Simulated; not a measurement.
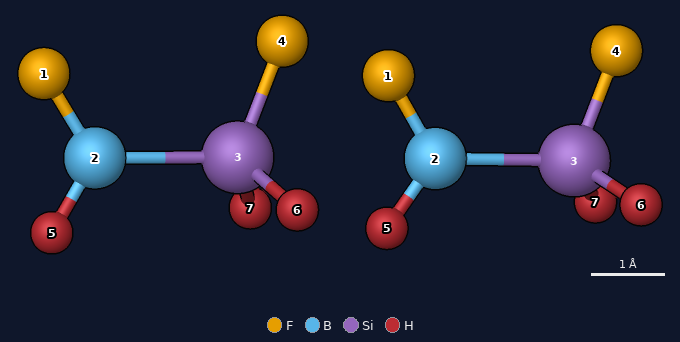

Two geometries of BSiH$_{3}$F$_{2}$, drawn at one scale. One is the start of a relaxation, the other its converged end. Style: ball-and-stick. Shown at a tilt.

The calculation used RKS B3LYP-D4/6-31G. (no spin polarisation; force threshold 0.015 eV/Å; at most 40 steps)

Which geometry has the lower energy?

Answer. The left one is the relaxed one. The run was meant to prepare an end point of a later path (torsion) calculation, from a guessed geometry; whether the relaxed structure still is that end point isn't judged here. The atom that moves furthest after the best rigid fit is F4 (0.15 Å). Largest moves by element: F 0.15 Å, H 0.11 Å, Si 0.07 Å, B 0.01 Å. Near-neighbour distances that change, for instance: Si3–F4 1.619 → 1.710 Å, B2–Si3 1.972 → 2.027 Å, F1–B2 1.314 → 1.363 Å, Si3–H6 1.464 → 1.505 Å. Among the angles between lasting bonds that change: B2–Si3–H6 115.8° → 110.0°, F4–Si3–H6 102.4° → 108.1°, Si3–B2–H5 125.0° → 120.9°. The energy falls by 33.6 kJ/mol in 5 accepted moves (6 points after the start). The largest force component goes from 2.7 to 0.0022 eV/Å. The line search rejected the trial step at point 5 of the run, counted from 0. The run took 7.1 s on 1 thread of Intel(R) Xeon(R) 6975P-C (Granite Rapids) (shared host), peak memory 0.14 GiB.

Limits of the set-up: the basis has no polarisation functions, which atoms past neon need.
